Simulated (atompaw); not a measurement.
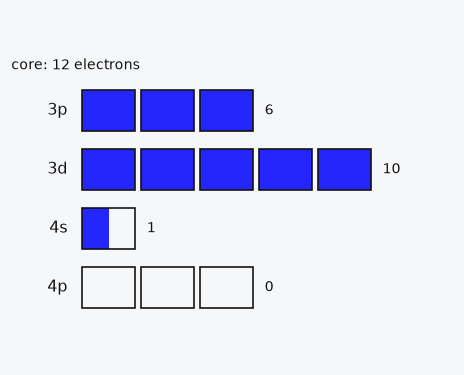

The valence shells of the reference configuration: a box for each of the 2l + 1 orbitals, shaded by the share of the shell that is filled, with the electron count at the right.

Cu: pseudopotential generation

System: copper (Cu, Z = 29), core [Ne] 3s2, reference valence 3p6 3d10 4s1 4p0, valence charge 17.
Method: PAW (atompaw) potential, PBE, scalar-relativistic, made with atompaw 4.2.0.5.

### Input
```
Cu 29
GGA-PBE scalarrelativistic loggrid 1500 logderivrange -7 5 301
4 4 3 0 0 0
4 0 1
4 1 0
0 0 0
c
c
c
v
c
v
v
v
2
1.80 1.45 1.55 1.54
y
0.1
n
n
y
1.55
n
custom rrkj gramschmidtortho besselshape
3 -0.5 troulliermartins
1.80
1.80
1.15
1.80
1.25
1.25
```

The lines that ask for output files, and the closing END, are left off the end of the input.

Hardware: 1 CPU thread, shared host.

Launched with:
```bash
atompaw < Cu.input > Cu.log
```

### Output
```
 Completed calculations for Cu (AE)

 Exchange-correlation type: GGA, Perdew-Burke-Ernzerhof

 Radial integration grid is logarithmic
 r0 =   2.8831811E-04 h =   8.3612251E-03   n =      1500 rmax =   8.0000000E+01

 Scalar relativistic calculation

 AEatom converged in  38 iterations
   nz     =  29.00
   delta  =       7.356348099159E-17

 All Electron Orbital energies:
  n  l      occupancy      energy
  1  0      2.0000000E+00 -6.5054903E+02
  2  0      2.0000000E+00 -7.8090464E+01
  3  0      2.0000000E+00 -8.4306053E+00
  4  0      1.0000000E+00 -3.3883346E-01
  2  1      6.0000000E+00 -6.7396579E+01
  3  1      6.0000000E+00 -5.3024977E+00
  4  1      0.0000000E+00 -5.1232740E-02
  3  2      1.0000000E+01 -3.7034877E-01

 Total energy
   Total                    :    -3309.69835494030622

 ---
 Completed calculations for Cu (SC)

 Exchange-correlation type: GGA, Perdew-Burke-Ernzerhof

 Radial integration grid is logarithmic
 r0 =   2.8831811E-04 h =   8.3612251E-03   n =      1500 rmax =   8.0000000E+01

 Scalar relativistic calculation

 SCatom converged in   1 iterations
   nz     =  29.00
   delta  =       6.757446257947E-17

 Valence Electron Orbital energies:
  n  l      occupancy      energy
   4  0      1.0000000E+00 -3.3883346E-01
   3  1      6.0000000E+00 -5.3024977E+00
   4  1      0.0000000E+00 -5.1232740E-02
   3  2      1.0000000E+01 -3.7034877E-01

 Total energy
   Total                    :    -3309.69835494189465
   Valence                  :     -397.95415698385773

 PAW parameters:
       lmax =            2
         rc =    1.8116465797100556
        irc =         1047
   rc_shape =    1.4576209869395274
    rc_vloc =    1.5584757250694041
    rc_core =    1.5454968831836793
   Vloc: Norm-conserving Troullier-Martins with l= 3;e=  -5.0000E-01
   Projector type: RRKJ pseudization + Gram-Schmidt ortho.
   Bessel compensation charge shape zeroed at   1.4576E+00

 Number of basis functions     6
 No.   n  nodes  l      Energy         Cp coeff         Occ
  1    4    3    0   -0.3388335E+00  0.1000000E+01  0.1000000E+01
  2  999    4    0    0.1000000E+00  0.8068534E-03  0.0000000E+00
  3    3    1    1   -0.5302498E+01  0.1000000E+01  0.6000000E+01
  4    4    2    1   -0.5123274E-01  0.7973652E+00  0.0000000E+00
  5    3    0    2   -0.3703488E+00  0.1000000E+01  0.1000000E+02
  6  999    1    2    0.1550000E+01  0.7446008E-01  0.0000000E+00

 Eigenvalues of overlap operator (in the basis of projectors):
    1        7.26851796E-01
    2        2.27053612E+00
    3        3.32575985E+00
    4        1.22910683E+01
    5        1.45626032E+01
    6        8.86936145E+02

 Orbital leakage outside PAW augmentation regions
   orb  is_core?  %out_of_sphere
   1 0    T           0.00
   2 0    T           0.00
   3 0    T           0.21
   4 0    F          83.64
   2 1    T           0.00
   3 1    F           0.64
   4 1    F          96.91
   3 2    F          11.57

 Summary of PAW energies
   Total valence energy     :   -397.95416445414997
   Smooth energy            :     96.79890689242927
   One center               :   -494.75307134657925
   Smooth kinetic           :     99.42445171758359
   Vloc energy              :    -11.12398236858080
   Smooth exch-corr         :    -18.68716771548356
   One-center xc            :   -116.38006644492486
```

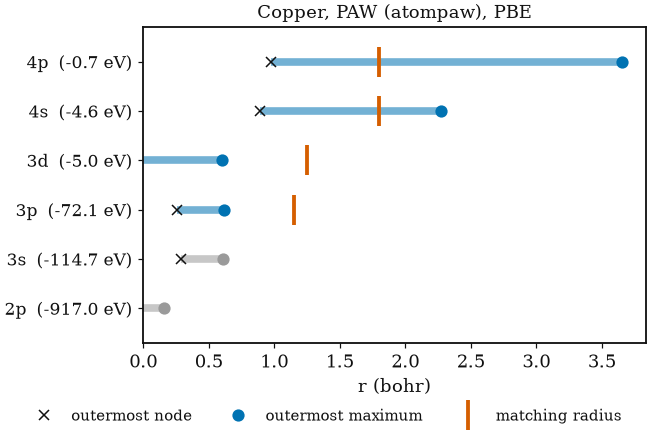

Outer shells of the all-electron reference atom: each bar runs from the outermost node (or the nucleus) to the outermost maximum of u(r); the tick is the radius chosen for the pseudo-wave. Shells without a tick have no pseudo-wave of their own. Levels, nodes and maxima are from ld1.x, scalar-relativistic.

- Radii against the shells: 3p: 1.15 bohr, outside the maximum; 3d: 1.25 bohr, outside the maximum; 4s: 1.80 bohr, between node and maximum; 4p: 1.80 bohr, between node and maximum.

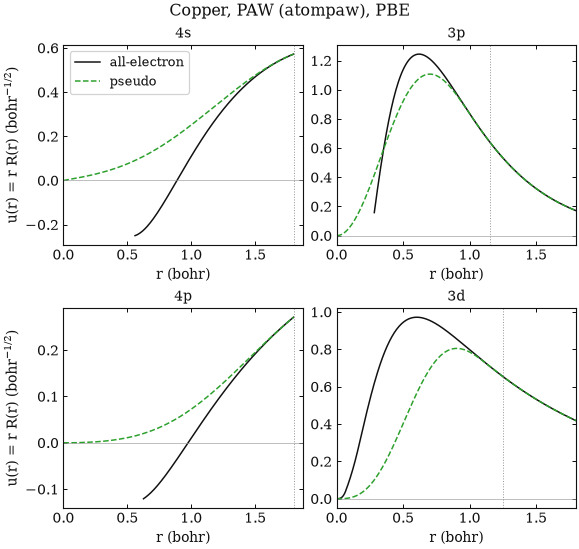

Pseudo-waves (dashed) against the all-electron radial functions (solid). Dotted lines mark the matching radii. The innermost oscillations of some all-electron curves aren't drawn. Pseudo-waves: 4s has no node; 3p has no node; 4p has no node; 3d has no node. 4p has no node although a lower shell of the same l is in the valence; a PAW or ultrasoft set allows that, since orthogonality runs through the overlap operator.

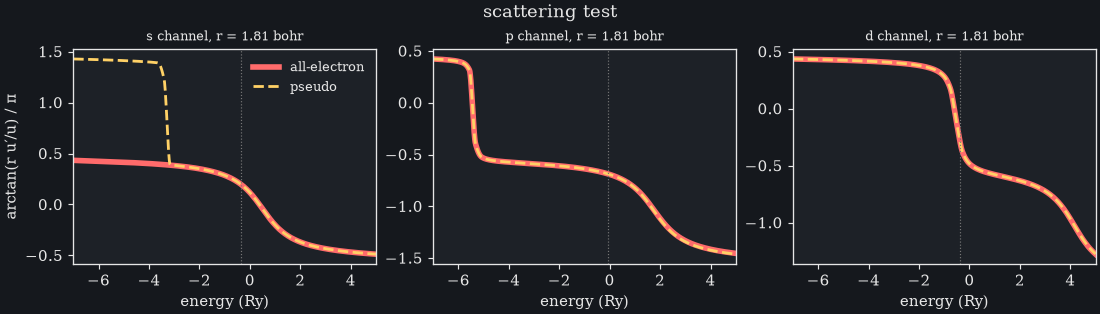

Unwrapped phase arctan(r u′/u) in units of π against energy, all-electron (solid) and pseudo (dashed); the pseudo phase is matched to the all-electron one at the reference energy. Here u = r R(r). A near-vertical step is a level narrower than the spacing of the points behind the curves. The dotted line marks the reference energy of the channel.

- Ghost states: Going away from the reference energies, the phases part by more than π/2 in: s at about -3.3 Ry (below its reference energy, pseudo phase higher, at the flagged ghost). Such a step is either a state that only one of the two atoms has or an ordinary level shifted in energy. The separate test gives: ghost state below the valence levels: s at -46.1 eV.
- Range over which the phases agree within 0.05 rad: s: from about -3.3 Ry upwards; p: over the whole range drawn; d: over the whole range drawn.

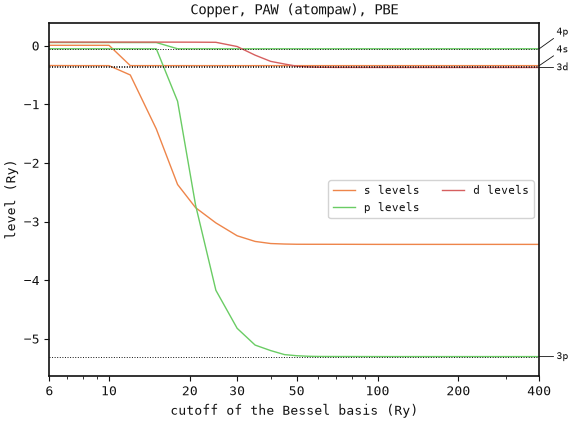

The pseudo-atom Hamiltonian at the reference potential is diagonalised in spherical Bessel functions (20 bohr box) up to the cutoff. Curves: the lowest levels of each channel that holds a bound state. Dotted lines: the all-electron valence levels.

- Ghost states: ghost state below the valence levels: s at -46.1 eV. A ghost is a state of the pseudo-atom that lies below a valence level of its channel, or is bound in a channel without one, and matches no all-electron valence level; bound levels above the valence ones can be real empty states. In Ry: s -3.39.
- Onset of the ghost: the lowest s curve lies clearly below the lowest valence level of its channel from about 12 Ry on and ends at -3.39 Ry.
- All-electron valence levels: 4s: -0.34 Ry; 3p: -5.3 Ry; 4p: -0.05 Ry; 3d: -0.37 Ry.

### Key numbers

- outcome: generated, with a ghost state
- cutoffs needed: 100 Ry and 160 Ry (the cutoffs, on a coarse ladder, from which the occupation-weighted sum of valence levels, in a spherical-Bessel basis at the reference potential, stays within 10 and 1 mRy of its value at 400 Ry); ghost states and empty shells don't enter this sum
- ghost test: ghost state below the valence levels: s at -46.1 eV (spherical-Bessel basis up to 400 Ry, 20 bohr box)
- lowest eigenvalue of the overlap operator S in a Bessel basis (separate test): 0.51 (s channel)
- overlap eigenvalues printed by atompaw (projector basis): 0.727, 2.27, 3.33, 12.3, 14.6, 887
- share of each valence orbital outside the PAW sphere: 4s 84 %, 3p 1 %, 4p 97 %, 3d 12 %
- range over which the phases arctan(r u′/u) at the test radius agree within 0.05 rad (a looser test near the poles than one of phase shifts): s: from about -3.3 Ry upwards; p: over the whole range computed; d: over the whole range computed
- valence energy, all-electron and PAW: −397.9542 and −397.9542 Ry
- wall time: 8 s

### Notes

The potential has a bound ghost state, so it can't be used as it stands.
